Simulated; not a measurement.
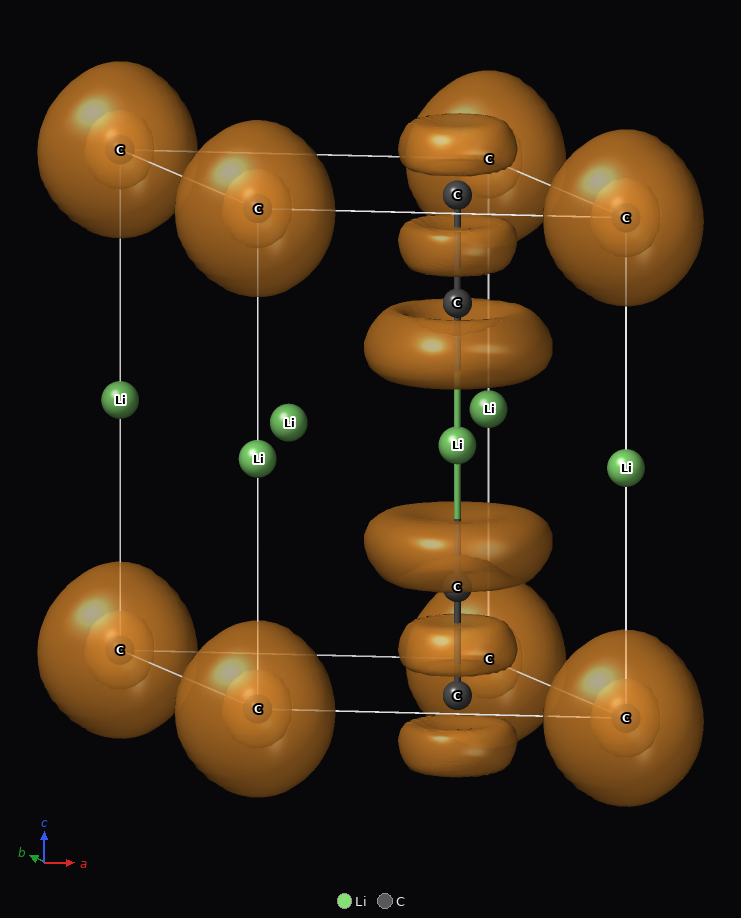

*Li3C4. Isosurface of the ELF at 0.75 (orange), seen slightly off an axis. Only the valence region is drawn (cores and ρ < 0.01 e/Å³ removed). Sticks mark near contacts.*

Space group P-6m2; a structure generated by program, which may or may not match a known phase; spin-polarised.

Method: DFT PBE, scalar-relativistic, plane waves, PAW.

Core electrons are frozen (PAW), and the valence fields are smoothed inside the atomic spheres.

Describe the localisation domains.

Answer. The surface consists of two regions between bonded C–C atoms, two lobes of the valence shell of C pointing towards Li and one region wrapped around C (its valence shell), counted in one cell of 7 atoms. Regions shared between cells count once.

Values along some short contacts:
C–C (1.31 Å): the ELF peaks at about 0.90 between the atoms. Li–C (1.72 Å): the ELF peaks at about 0.90 in the valence shell of C, 0.7 Å from its nucleus, and is about 0.75 at the midpoint.

The PBE cell relaxation behind this (7 atoms in its input) needed 94 s (wall time) on one thread of Arm Neoverse V2, with a peak memory of 0.53 GiB. Command: `dft run input.yaml --threads 1 --pin off --max-ram 2560MiB --backend cpu --events-out ev --progress --plain --runs-dir out`. The host was shared, and the program was a development build.
